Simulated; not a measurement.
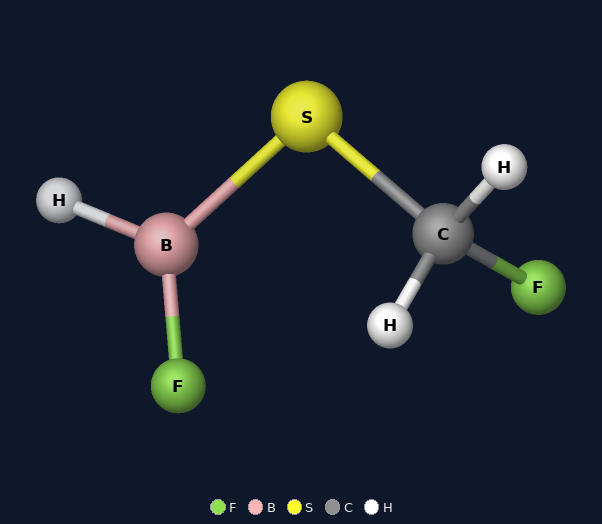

The structure as it stands in the input.

The calculation was set up as follows.

```yaml
crystal:
  periodic: [false, false, false]
  atoms:
    - {symbol: F, position_ang: [-1.809042, -0.038447, 0.469106]}
    - {symbol: B, position_ang: [-0.876622, 0.629396, 1.128730]}
    - {symbol: S, position_ang: [0.847294, 0.559703, 0.646543]}
    - {symbol: C, position_ang: [0.788045, -0.500099, -0.816920]}
    - {symbol: F, position_ang: [0.574738, 0.231663, -1.953673]}
    - {symbol: H, position_ang: [-1.176812, 1.284941, 2.079838]}
    - {symbol: H, position_ang: [1.757961, -0.993272, -0.896166]}
    - {symbol: H, position_ang: [-0.013364, -1.230988, -0.713356]}
basis:
  gaussian: {orbitals: def2-SVP}
hamiltonian: {xc: {name: PBE}, dispersion: d3bj}
md: {timestep: 0.5 fs, n_steps: 50, ensemble: nve, temperature: 500, initial_velocities: maxwell_boltzmann, seed: 85}
```

It was started with:

```sh
dft run in.yaml --threads 2 --pin off --events-out ev --progress --plain --max-ram 4352MiB
```

What the program printed (its end):

```
mean field -18011.49866414 eV, -661.9103672747 hartree, gradient 1.6e-5 eV, S^2 0.000000; 1 other end points of the search recorded, 0 dependent functions left out
the calculation of the forces begins
reference -18011.49869217 eV, -661.9103683048 hartree; 24, 24 occupied and 65, 65 virtual orbitals, 987 factors
md step    50: t =    25.00 fs  T =   208.6 K  F+E_penalty+E_count = -18011.64615452 eV  E_kin = 0.161770 eV  conserved = -18011.48438405 eV  (28 SCF iters)
Total energy: -18011.64618255 eV, -661.9157884764 hartree
Atom 0 at    -1.874871    -0.093956     0.540312 Å, force     0.074272    -0.484665    -0.327061 eV/Å
Atom 1 at    -0.906626     0.618689     1.092754 Å, force     0.997450     0.777856    -0.006528 eV/Å
Atom 2 at     0.888501     0.585536     0.622299 Å, force    -1.242452    -0.833767     0.142375 eV/Å
Atom 3 at     0.686997    -0.549926    -0.814673 Å, force     0.564899    -0.435978    -1.200277 eV/Å
Atom 4 at     0.680273     0.282812    -1.951190 Å, force    -0.088082    -0.843408     0.496288 eV/Å
Atom 5 at    -1.220545     1.445057     1.898646 Å, force    -0.047887     0.211204     0.477996 eV/Å
Atom 6 at     1.567470    -1.315406    -0.940624 Å, force    -1.184067     1.163906     0.455043 eV/Å
Atom 7 at    -0.312298    -1.099867    -0.746449 Å, force     0.925867     0.444852    -0.037836 eV/Å
Dipole moment:     0.036152    -0.288945     0.124570 e Å
```

Self-consistency was reached.

The run behind this (8 atoms in its input) took 63 s on 2 threads of Arm Neoverse V1. The host was shared with other jobs. The program was a development build.
